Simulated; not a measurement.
## Molecular dynamics of TiH₅O₄F (part 1 of 3)

The run: molecular dynamics of TiH₅O₄F. Method and program: RKS B3LYP-D4/def2-SVP.

It belongs to a series of runs on one base structure; here: dynamics from the highest image of the converged band. Figures and captions count atoms from 1; the log counts them from 0 in places.

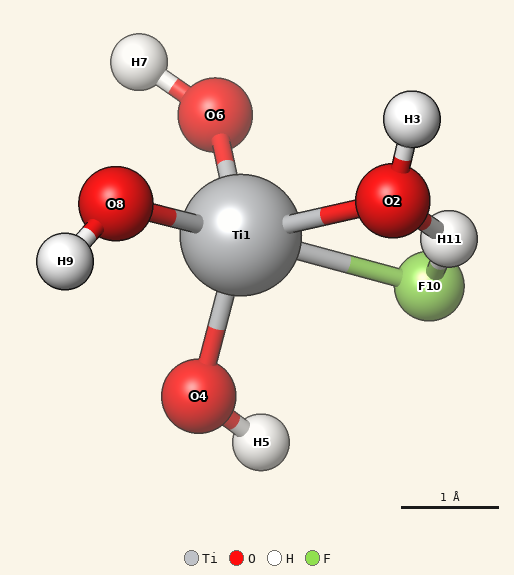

The input geometry (ball-and-stick view, seen at a tilt; atoms are numbered from 1 in the order of the input). Sticks mark near contacts.

Results in brief

```json
{"quantity": "outcome", "value": "finished"}
{"quantity": "mean temperature over the second half", "value": "291 K"}
{"quantity": "trajectory", "value": "200 steps, 100 fs"}
{"quantity": "ensemble", "value": "nve"}
{"quantity": "temperature in the input", "value": "100.0 K"}
{"quantity": "time step", "value": "0.5 fs"}
{"quantity": "potential energy (last step)", "value": "−34097.2740 eV"}
{"quantity": "mean-field energy (last step)", "value": "−34096.9207 eV"}
{"quantity": "largest force (length of the vector) (last step)", "value": "1.152 eV/Å"}
{"quantity": "hardware", "value": "4 threads of Arm Neoverse V2, 24 GiB of memory available, shared host"}
{"quantity": "wall time", "value": "7.8 min (CPU time 30 min)"}
{"quantity": "peak memory", "value": "0.35 GiB"}
```

So short a trajectory is not equilibrated.

Input file
```yaml
crystal:
  periodic: [false, false, false]
  atoms:
    - { symbol: Ti, position_ang: [-0.069486, -0.018992, 0.113557] }
    - { symbol: O, position_ang: [-0.057093, 0.20771, 2.104336] }
    - { symbol: H, position_ang: [-0.833636, 0.377679, 2.651075] }
    - { symbol: O, position_ang: [1.374663, -0.615447, -0.77037] }
    - { symbol: H, position_ang: [2.169215, -0.061433, -0.740227] }
    - { symbol: O, position_ang: [-1.006256, 1.22735, -0.758841] }
    - { symbol: H, position_ang: [-1.774633, 1.072427, -1.323088] }
    - { symbol: O, position_ang: [-1.115988, -1.457308, 0.025468] }
    - { symbol: H, position_ang: [-0.899448, -2.393087, -0.068791] }
    - { symbol: F, position_ang: [1.324366, 1.45581, 0.901372] }
    - { symbol: H, position_ang: [0.735895, 1.06429, 1.806907] }
basis:
  gaussian: { orbitals: def2-SVP }
hamiltonian:
  xc: b3lyp
  dispersion: d4
md:
  timestep: 0.5
  n_steps: 200
  ensemble: nve
  temperature: 100.0
  initial_velocities: maxwell_boltzmann
  seed: 6445
```

Launch command:
```bash
dft run input.yaml --threads 4 --pin off --max-ram 5120MiB --backend cpu --events-out ev --progress --plain --runs-dir out
```

What the program printed
```
Engine: dft, aarch64-unknown-linux-gnu
Functional definition: B3LYP
  parameter a0 = 0.2
  parameter ax = 0.72
  parameter ac = 0.81
  exchange = (1 - a0 - ax)*slater_x + ax*b88_x + a0*exact_x
  correlation = (1 - ac)*vwn_rpa_c + ac*lyp_c
1380 factors; integrals over basis functions are off by at most 2.3e-4 eV
mean field evaluation 1: about -34074.8284 eV, gradient 1.1e2 eV
mean field evaluation 2: about -33642.4258 eV, gradient 4.6e2 eV
mean field evaluation 4: about -34093.1867 eV, gradient 4.2e1 eV
mean field evaluation 8: about -34096.6448 eV, gradient 2.5e-1 eV
mean field evaluation 16: about -34096.6785 eV, gradient 1.9e-4 eV
mean field -34096.67851053 eV, -1253.0298237031 hartree, gradient 3.1e-5 eV, S^2 0.000000; 0 other end points of the search recorded, 0 dependent functions left out
the calculation of the forces begins
reference -34096.67888405 eV, -1253.0298374297 hartree; 34, 34 occupied and 92, 92 virtual orbitals, 1380 factors
md step     0: t =     0.00 fs  T =   100.0 K  F+E_penalty+E_count = -34097.03288391 eV  E_kin = 0.116334 eV  conserved = -34096.91654991 eV  (33 SCF iters)
these checks for a lower state are left out or cut short: starts, cluster_reference, orbital_swaps, neighbouring_geometries, increment
1380 factors; integrals over basis functions are off by at most 2.4e-4 eV
mean field -34096.67585521 eV, -1253.0297261220 hartree, gradient 1.5e-5 eV, S^2 0.000000; 0 other end points of the search recorded, 0 dependent functions left out
the calculation of the forces begins
reference -34096.67622877 eV, -1253.0297398501 hartree; 34, 34 occupied and 92, 92 virtual orbitals, 1380 factors
md step     1: t =     0.50 fs  T =    97.2 K  F+E_penalty+E_count = -34097.02950802 eV  E_kin = 0.113049 eV  conserved = -34096.91645948 eV  (35 SCF iters, 3 dispersion substeps)
[... from here on the SCF iterations and repeated set-up lines of each step are left out, up to the last step ...]
md step     2: t =     1.00 fs  T =    89.8 K  F+E_penalty+E_count = -34097.02066803 eV  E_kin = 0.104475 eV  conserved = -34096.91619265 eV  (36 SCF iters, 3 dispersion substeps)
md step     3: t =     1.50 fs  T =    81.4 K  F+E_penalty+E_count = -34097.01055313 eV  E_kin = 0.094667 eV  conserved = -34096.91588624 eV  (36 SCF iters, 3 dispersion substeps)
md step     4: t =     2.00 fs  T =    75.8 K  F+E_penalty+E_count = -34097.00392815 eV  E_kin = 0.088213 eV  conserved = -34096.91571534 eV  (37 SCF iters, 3 dispersion substeps)
md step     5: t =     2.50 fs  T =    75.4 K  F+E_penalty+E_count = -34097.00346777 eV  E_kin = 0.087689 eV  conserved = -34096.91577851 eV  (37 SCF iters, 3 dispersion substeps)
md step     6: t =     3.00 fs  T =    79.3 K  F+E_penalty+E_count = -34097.00824564 eV  E_kin = 0.092215 eV  conserved = -34096.91603063 eV  (37 SCF iters, 3 dispersion substeps)
md step     7: t =     3.50 fs  T =    84.3 K  F+E_penalty+E_count = -34097.01439991 eV  E_kin = 0.098081 eV  conserved = -34096.91631884 eV  (36 SCF iters, 3 dispersion substeps)
md step     8: t =     4.00 fs  T =    86.8 K  F+E_penalty+E_count = -34097.01744006 eV  E_kin = 0.100950 eV  conserved = -34096.91649038 eV  (37 SCF iters, 3 dispersion substeps)
md step     9: t =     4.50 fs  T =    84.4 K  F+E_penalty+E_count = -34097.01462494 eV  E_kin = 0.098154 eV  conserved = -34096.91647084 eV  (37 SCF iters, 3 dispersion substeps)
md step    10: t =     5.00 fs  T =    77.3 K  F+E_penalty+E_count = -34097.00616652 eV  E_kin = 0.089884 eV  conserved = -34096.91628232 eV  (37 SCF iters, 3 dispersion substeps)
md step    11: t =     5.50 fs  T =    67.8 K  F+E_penalty+E_count = -34096.99493641 eV  E_kin = 0.078921 eV  conserved = -34096.91601574 eV  (37 SCF iters, 3 dispersion substeps)
md step    12: t =     6.00 fs  T =    59.5 K  F+E_penalty+E_count = -34096.98505130 eV  E_kin = 0.069260 eV  conserved = -34096.91579117 eV  (37 SCF iters, 3 dispersion substeps)
md step    13: t =     6.50 fs  T =    55.3 K  F+E_penalty+E_count = -34096.97998804 eV  E_kin = 0.064278 eV  conserved = -34096.91570967 eV  (37 SCF iters, 3 dispersion substeps)
md step    14: t =     7.00 fs  T =    56.0 K  F+E_penalty+E_count = -34096.98100073 eV  E_kin = 0.065192 eV  conserved = -34096.91580900 eV  (37 SCF iters, 3 dispersion substeps)
md step    15: t =     7.50 fs  T =    60.6 K  F+E_penalty+E_count = -34096.98653536 eV  E_kin = 0.070491 eV  conserved = -34096.91604410 eV  (37 SCF iters, 3 dispersion substeps)
md step    16: t =     8.00 fs  T =    65.9 K  F+E_penalty+E_count = -34096.99293696 eV  E_kin = 0.076630 eV  conserved = -34096.91630693 eV  (37 SCF iters, 3 dispersion substeps)
md step    17: t =     8.50 fs  T =    68.5 K  F+E_penalty+E_count = -34096.99614290 eV  E_kin = 0.079669 eV  conserved = -34096.91647364 eV  (37 SCF iters, 3 dispersion substeps)
md step    18: t =     9.00 fs  T =    66.3 K  F+E_penalty+E_count = -34096.99362276 eV  E_kin = 0.077166 eV  conserved = -34096.91645671 eV  (33 SCF iters, 3 dispersion substeps)
md step    19: t =     9.50 fs  T =    59.7 K  F+E_penalty+E_count = -34096.98572682 eV  E_kin = 0.069478 eV  conserved = -34096.91624907 eV  (37 SCF iters, 3 dispersion substeps)
md step    20: t =    10.00 fs  T =    51.4 K  F+E_penalty+E_count = -34096.97575168 eV  E_kin = 0.059808 eV  conserved = -34096.91594412 eV  (37 SCF iters, 3 dispersion substeps)
md step    21: t =    10.50 fs  T =    45.3 K  F+E_penalty+E_count = -34096.96844920 eV  E_kin = 0.052745 eV  conserved = -34096.91570470 eV  (37 SCF iters, 3 dispersion substeps)
md step    22: t =    11.00 fs  T =    44.6 K  F+E_penalty+E_count = -34096.96751556 eV  E_kin = 0.051845 eV  conserved = -34096.91567092 eV  (37 SCF iters, 3 dispersion substeps)
md step    23: t =    11.50 fs  T =    49.5 K  F+E_penalty+E_count = -34096.97347119 eV  E_kin = 0.057609 eV  conserved = -34096.91586253 eV  (36 SCF iters, 3 dispersion substeps)
md step    24: t =    12.00 fs  T =    57.8 K  F+E_penalty+E_count = -34096.98336286 eV  E_kin = 0.067198 eV  conserved = -34096.91616468 eV  (37 SCF iters, 3 dispersion substeps)
md step    25: t =    12.50 fs  T =    65.4 K  F+E_penalty+E_count = -34096.99250049 eV  E_kin = 0.076091 eV  conserved = -34096.91640987 eV  (37 SCF iters, 3 dispersion substeps)
md step    26: t =    13.00 fs  T =    69.2 K  F+E_penalty+E_count = -34096.99702509 eV  E_kin = 0.080545 eV  conserved = -34096.91648051 eV  (36 SCF iters, 3 dispersion substeps)
md step    27: t =    13.50 fs  T =    68.3 K  F+E_penalty+E_count = -34096.99575999 eV  E_kin = 0.079401 eV  conserved = -34096.91635881 eV  (37 SCF iters, 3 dispersion substeps)
md step    28: t =    14.00 fs  T =    64.0 K  F+E_penalty+E_count = -34096.99053494 eV  E_kin = 0.074418 eV  conserved = -34096.91611712 eV  (36 SCF iters, 3 dispersion substeps)
md step    29: t =    14.50 fs  T =    59.5 K  F+E_penalty+E_count = -34096.98508358 eV  E_kin = 0.069207 eV  conserved = -34096.91587617 eV  (36 SCF iters, 3 dispersion substeps)
md step    30: t =    15.00 fs  T =    57.9 K  F+E_penalty+E_count = -34096.98316118 eV  E_kin = 0.067411 eV  conserved = -34096.91575053 eV  (37 SCF iters, 3 dispersion substeps)
md step    31: t =    15.50 fs  T =    61.0 K  F+E_penalty+E_count = -34096.98674887 eV  E_kin = 0.070951 eV  conserved = -34096.91579835 eV  (37 SCF iters, 3 dispersion substeps)
md step    32: t =    16.00 fs  T =    68.0 K  F+E_penalty+E_count = -34096.99514230 eV  E_kin = 0.079147 eV  conserved = -34096.91599563 eV  (37 SCF iters, 3 dispersion substeps)
md step    33: t =    16.50 fs  T =    76.6 K  F+E_penalty+E_count = -34097.00531542 eV  E_kin = 0.089064 eV  conserved = -34096.91625144 eV  (37 SCF iters, 3 dispersion substeps)
md step    34: t =    17.00 fs  T =    83.3 K  F+E_penalty+E_count = -34097.01333597 eV  E_kin = 0.096886 eV  conserved = -34096.91645013 eV  (37 SCF iters, 3 dispersion substeps)
md step    35: t =    17.50 fs  T =    85.7 K  F+E_penalty+E_count = -34097.01618003 eV  E_kin = 0.099682 eV  conserved = -34096.91649754 eV  (37 SCF iters, 3 dispersion substeps)
md step    36: t =    18.00 fs  T =    83.3 K  F+E_penalty+E_count = -34097.01321061 eV  E_kin = 0.096853 eV  conserved = -34096.91635754 eV  (33 SCF iters, 3 dispersion substeps)
md step    37: t =    18.50 fs  T =    77.9 K  F+E_penalty+E_count = -34097.00670896 eV  E_kin = 0.090629 eV  conserved = -34096.91607970 eV  (37 SCF iters, 3 dispersion substeps)
md step    38: t =    19.00 fs  T =    73.3 K  F+E_penalty+E_count = -34097.00104767 eV  E_kin = 0.085250 eV  conserved = -34096.91579770 eV  (37 SCF iters, 3 dispersion substeps)
md step    39: t =    19.50 fs  T =    73.0 K  F+E_penalty+E_count = -34097.00059162 eV  E_kin = 0.084920 eV  conserved = -34096.91567117 eV  (28 SCF iters, 3 dispersion substeps)
md step    40: t =    20.00 fs  T =    78.6 K  F+E_penalty+E_count = -34097.00726377 eV  E_kin = 0.091480 eV  conserved = -34096.91578377 eV  (28 SCF iters, 3 dispersion substeps)
md step    41: t =    20.50 fs  T =    88.7 K  F+E_penalty+E_count = -34097.01929589 eV  E_kin = 0.103217 eV  conserved = -34096.91607843 eV  (37 SCF iters, 3 dispersion substeps)
md step    42: t =    21.00 fs  T =    99.5 K  F+E_penalty+E_count = -34097.03211484 eV  E_kin = 0.115723 eV  conserved = -34096.91639142 eV  (36 SCF iters, 3 dispersion substeps)
md step    43: t =    21.50 fs  T =   106.8 K  F+E_penalty+E_count = -34097.04083920 eV  E_kin = 0.124279 eV  conserved = -34096.91656014 eV  (37 SCF iters, 3 dispersion substeps)
md step    44: t =    22.00 fs  T =   108.6 K  F+E_penalty+E_count = -34097.04279272 eV  E_kin = 0.126282 eV  conserved = -34096.91651079 eV  (37 SCF iters, 3 dispersion substeps)
md step    45: t =    22.50 fs  T =   105.2 K  F+E_penalty+E_count = -34097.03866756 eV  E_kin = 0.122384 eV  conserved = -34096.91628350 eV  (37 SCF iters, 3 dispersion substeps)
md step    46: t =    23.00 fs  T =    99.7 K  F+E_penalty+E_count = -34097.03194268 eV  E_kin = 0.115947 eV  conserved = -34096.91599610 eV  (37 SCF iters, 3 dispersion substeps)
md step    47: t =    23.50 fs  T =    95.7 K  F+E_penalty+E_count = -34097.02707140 eV  E_kin = 0.111290 eV  conserved = -34096.91578152 eV  (37 SCF iters, 3 dispersion substeps)
md step    48: t =    24.00 fs  T =    96.0 K  F+E_penalty+E_count = -34097.02740138 eV  E_kin = 0.111673 eV  conserved = -34096.91572814 eV  (27 SCF iters, 3 dispersion substeps)
md step    49: t =    24.50 fs  T =   101.4 K  F+E_penalty+E_count = -34097.03378517 eV  E_kin = 0.117941 eV  conserved = -34096.91584461 eV  (29 SCF iters, 3 dispersion substeps)
md step    50: t =    25.00 fs  T =   110.3 K  F+E_penalty+E_count = -34097.04442708 eV  E_kin = 0.128360 eV  conserved = -34096.91606678 eV  (38 SCF iters, 3 dispersion substeps)
md step    51: t =    25.50 fs  T =   120.0 K  F+E_penalty+E_count = -34097.05586979 eV  E_kin = 0.139575 eV  conserved = -34096.91629453 eV  (37 SCF iters, 3 dispersion substeps)
md step    52: t =    26.00 fs  T =   127.3 K  F+E_penalty+E_count = -34097.06456756 eV  E_kin = 0.148135 eV  conserved = -34096.91643212 eV  (37 SCF iters, 3 dispersion substeps)
md step    53: t =    26.50 fs  T =   130.7 K  F+E_penalty+E_count = -34097.06841612 eV  E_kin = 0.152000 eV  conserved = -34096.91641639 eV  (37 SCF iters, 3 dispersion substeps)
md step    54: t =    27.00 fs  T =   130.2 K  F+E_penalty+E_count = -34097.06773640 eV  E_kin = 0.151492 eV  conserved = -34096.91624452 eV  (37 SCF iters, 3 dispersion substeps)
md step    55: t =    27.50 fs  T =   128.3 K  F+E_penalty+E_count = -34097.06527191 eV  E_kin = 0.149278 eV  conserved = -34096.91599386 eV  (33 SCF iters, 3 dispersion substeps)
md step    56: t =    28.00 fs  T =   128.2 K  F+E_penalty+E_count = -34097.06493722 eV  E_kin = 0.149133 eV  conserved = -34096.91580431 eV  (37 SCF iters, 3 dispersion substeps)
md step    57: t =    28.50 fs  T =   132.3 K  F+E_penalty+E_count = -34097.06966212 eV  E_kin = 0.153863 eV  conserved = -34096.91579904 eV  (37 SCF iters, 3 dispersion substeps)
md step    58: t =    29.00 fs  T =   140.6 K  F+E_penalty+E_count = -34097.07953725 eV  E_kin = 0.163545 eV  conserved = -34096.91599176 eV  (37 SCF iters, 3 dispersion substeps)
md step    59: t =    29.50 fs  T =   150.7 K  F+E_penalty+E_count = -34097.09162482 eV  E_kin = 0.175359 eV  conserved = -34096.91626622 eV  (37 SCF iters, 3 dispersion substeps)
md step    60: t =    30.00 fs  T =   159.2 K  F+E_penalty+E_count = -34097.10171393 eV  E_kin = 0.185257 eV  conserved = -34096.91645691 eV  (37 SCF iters, 3 dispersion substeps)
md step    61: t =    30.50 fs  T =   163.6 K  F+E_penalty+E_count = -34097.10683416 eV  E_kin = 0.190375 eV  conserved = -34096.91645866 eV  (37 SCF iters, 3 dispersion substeps)
md step    62: t =    31.00 fs  T =   163.8 K  F+E_penalty+E_count = -34097.10689284 eV  E_kin = 0.190613 eV  conserved = -34096.91628027 eV  (37 SCF iters, 3 dispersion substeps)
md step    63: t =    31.50 fs  T =   162.1 K  F+E_penalty+E_count = -34097.10458552 eV  E_kin = 0.188562 eV  conserved = -34096.91602364 eV  (37 SCF iters, 3 dispersion substeps)
md step    64: t =    32.00 fs  T =   161.6 K  F+E_penalty+E_count = -34097.10385085 eV  E_kin = 0.188030 eV  conserved = -34096.91582049 eV  (37 SCF iters, 3 dispersion substeps)
md step    65: t =    32.50 fs  T =   165.1 K  F+E_penalty+E_count = -34097.10783700 eV  E_kin = 0.192073 eV  conserved = -34096.91576398 eV  (30 SCF iters, 3 dispersion substeps)
md step    66: t =    33.00 fs  T =   173.3 K  F+E_penalty+E_count = -34097.11743600 eV  E_kin = 0.201566 eV  conserved = -34096.91586999 eV  (37 SCF iters, 3 dispersion substeps)
md step    67: t =    33.50 fs  T =   184.7 K  F+E_penalty+E_count = -34097.13100548 eV  E_kin = 0.214923 eV  conserved = -34096.91608268 eV  (37 SCF iters, 3 dispersion substeps)
md step    68: t =    34.00 fs  T =   196.8 K  F+E_penalty+E_count = -34097.14522355 eV  E_kin = 0.228914 eV  conserved = -34096.91630941 eV  (37 SCF iters, 3 dispersion substeps)
md step    69: t =    34.50 fs  T =   206.4 K  F+E_penalty+E_count = -34097.15654600 eV  E_kin = 0.240087 eV  conserved = -34096.91645866 eV  (37 SCF iters, 3 dispersion substeps)
md step    70: t =    35.00 fs  T =   211.6 K  F+E_penalty+E_count = -34097.16267395 eV  E_kin = 0.246210 eV  conserved = -34096.91646390 eV  (37 SCF iters, 3 dispersion substeps)
md step    71: t =    35.50 fs  T =   212.6 K  F+E_penalty+E_count = -34097.16360939 eV  E_kin = 0.247305 eV  conserved = -34096.91630416 eV  (37 SCF iters, 3 dispersion substeps)
md step    72: t =    36.00 fs  T =   211.4 K  F+E_penalty+E_count = -34097.16193713 eV  E_kin = 0.245907 eV  conserved = -34096.91603047 eV  (37 SCF iters, 3 dispersion substeps)
md step    73: t =    36.50 fs  T =   211.6 K  F+E_penalty+E_count = -34097.16195920 eV  E_kin = 0.246187 eV  conserved = -34096.91577188 eV  (37 SCF iters, 3 dispersion substeps)
md step    74: t =    37.00 fs  T =   216.6 K  F+E_penalty+E_count = -34097.16766413 eV  E_kin = 0.251981 eV  conserved = -34096.91568329 eV  (34 SCF iters, 3 dispersion substeps)
md step    75: t =    37.50 fs  T =   227.4 K  F+E_penalty+E_count = -34097.18038772 eV  E_kin = 0.264549 eV  conserved = -34096.91583917 eV  (37 SCF iters, 3 dispersion substeps)
md step    76: t =    38.00 fs  T =   242.0 K  F+E_penalty+E_count = -34097.19771766 eV  E_kin = 0.281551 eV  conserved = -34096.91616686 eV  (37 SCF iters, 3 dispersion substeps)
md step    77: t =    38.50 fs  T =   256.3 K  F+E_penalty+E_count = -34097.21462180 eV  E_kin = 0.298136 eV  conserved = -34096.91648583 eV  (37 SCF iters, 3 dispersion substeps)
md step    78: t =    39.00 fs  T =   266.1 K  F+E_penalty+E_count = -34097.22618792 eV  E_kin = 0.309560 eV  conserved = -34096.91662767 eV  (37 SCF iters, 3 dispersion substeps)
md step    79: t =    39.50 fs  T =   269.6 K  F+E_penalty+E_count = -34097.23020378 eV  E_kin = 0.313671 eV  conserved = -34096.91653307 eV  (37 SCF iters, 3 dispersion substeps)
md step    80: t =    40.00 fs  T =   268.1 K  F+E_penalty+E_count = -34097.22810221 eV  E_kin = 0.311835 eV  conserved = -34096.91626756 eV  (37 SCF iters, 3 dispersion substeps)
md step    81: t =    40.50 fs  T =   264.8 K  F+E_penalty+E_count = -34097.22398179 eV  E_kin = 0.308011 eV  conserved = -34096.91597096 eV  (37 SCF iters, 3 dispersion substeps)
md step    82: t =    41.00 fs  T =   263.6 K  F+E_penalty+E_count = -34097.22245530 eV  E_kin = 0.306674 eV  conserved = -34096.91578098 eV  (37 SCF iters, 3 dispersion substeps)
md step    83: t =    41.50 fs  T =   267.1 K  F+E_penalty+E_count = -34097.22649731 eV  E_kin = 0.310724 eV  conserved = -34096.91577373 eV  (37 SCF iters, 3 dispersion substeps)
md step    84: t =    42.00 fs  T =   275.3 K  F+E_penalty+E_count = -34097.23624303 eV  E_kin = 0.320302 eV  conserved = -34096.91594079 eV  (37 SCF iters, 3 dispersion substeps)
md step    85: t =    42.50 fs  T =   286.2 K  F+E_penalty+E_count = -34097.24910190 eV  E_kin = 0.332896 eV  conserved = -34096.91620619 eV  (37 SCF iters, 3 dispersion substeps)
md step    86: t =    43.00 fs  T =   296.1 K  F+E_penalty+E_count = -34097.26094884 eV  E_kin = 0.344488 eV  conserved = -34096.91646083 eV  (37 SCF iters, 3 dispersion substeps)
md step    87: t =    43.50 fs  T =   301.9 K  F+E_penalty+E_count = -34097.26785748 eV  E_kin = 0.351260 eV  conserved = -34096.91659738 eV  (37 SCF iters, 3 dispersion substeps)
md step    88: t =    44.00 fs  T =   301.9 K  F+E_penalty+E_count = -34097.26779745 eV  E_kin = 0.351252 eV  conserved = -34096.91654505 eV  (37 SCF iters, 3 dispersion substeps)
md step    89: t =    44.50 fs  T =   296.9 K  F+E_penalty+E_count = -34097.26170834 eV  E_kin = 0.345399 eV  conserved = -34096.91630889 eV  (37 SCF iters, 3 dispersion substeps)
md step    90: t =    45.00 fs  T =   290.0 K  F+E_penalty+E_count = -34097.25334845 eV  E_kin = 0.337353 eV  conserved = -34096.91599497 eV  (36 SCF iters, 3 dispersion substeps)
md step    91: t =    45.50 fs  T =   285.2 K  F+E_penalty+E_count = -34097.24761055 eV  E_kin = 0.331836 eV  conserved = -34096.91577454 eV  (36 SCF iters, 3 dispersion substeps)
md step    92: t =    46.00 fs  T =   285.5 K  F+E_penalty+E_count = -34097.24789228 eV  E_kin = 0.332110 eV  conserved = -34096.91578277 eV  (37 SCF iters, 3 dispersion substeps)
md step    93: t =    46.50 fs  T =   290.6 K  F+E_penalty+E_count = -34097.25407542 eV  E_kin = 0.338060 eV  conserved = -34096.91601501 eV  (34 SCF iters, 3 dispersion substeps)
md step    94: t =    47.00 fs  T =   297.7 K  F+E_penalty+E_count = -34097.26260599 eV  E_kin = 0.346280 eV  conserved = -34096.91632612 eV  (37 SCF iters, 3 dispersion substeps)
md step    95: t =    47.50 fs  T =   302.7 K  F+E_penalty+E_count = -34097.26867797 eV  E_kin = 0.352141 eV  conserved = -34096.91653697 eV  (37 SCF iters, 3 dispersion substeps)
md step    96: t =    48.00 fs  T =   302.9 K  F+E_penalty+E_count = -34097.26896259 eV  E_kin = 0.352413 eV  conserved = -34096.91654929 eV  (36 SCF iters, 3 dispersion substeps)
```
